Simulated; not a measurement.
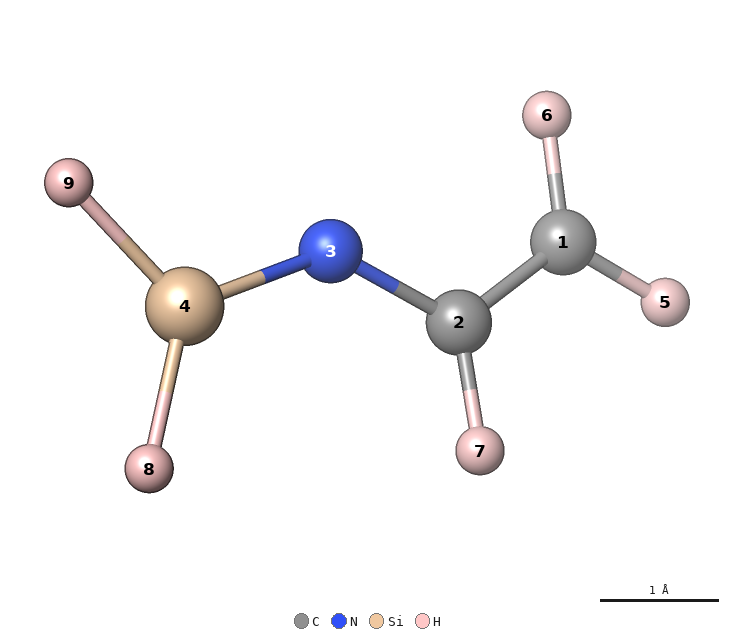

Orthographic view. Distant atoms are faded towards the background colour. Computed geometry: PBE-D4/def2-SVP optimisation. No frequency run is at hand to confirm it as a minimum.

Write a Z-matrix (Å, degrees) in the order of the atom numbers, with these reference atoms: 2 to 1; 3 to 2, 1; 4 to 3, 2, 1; 5 to 1, 2, 3; 6 to 1, 5, 2; 7 to 2, 1, 5; 8 to 4, 3, 2; 9 to 4, 8, 3.

```
C  
C    1   1.360
N    2   1.371   1   122.3
Si   3   1.626   2   136.1   1   179.4
H    1   1.100   2   120.8   3   180.0
H    1   1.101   5   118.9   2   179.9
H    2   1.114   1   117.9   5     0.0
H    4   1.511   3   128.6   2    -0.1
H    4   1.491   8   114.4   3  -179.9
```

Time and hardware: the run behind this (9 atoms in its input) needed 36 s of wall time on 2 threads of Arm Neoverse V1. The host was shared, so the time is rough. The program was a development build.
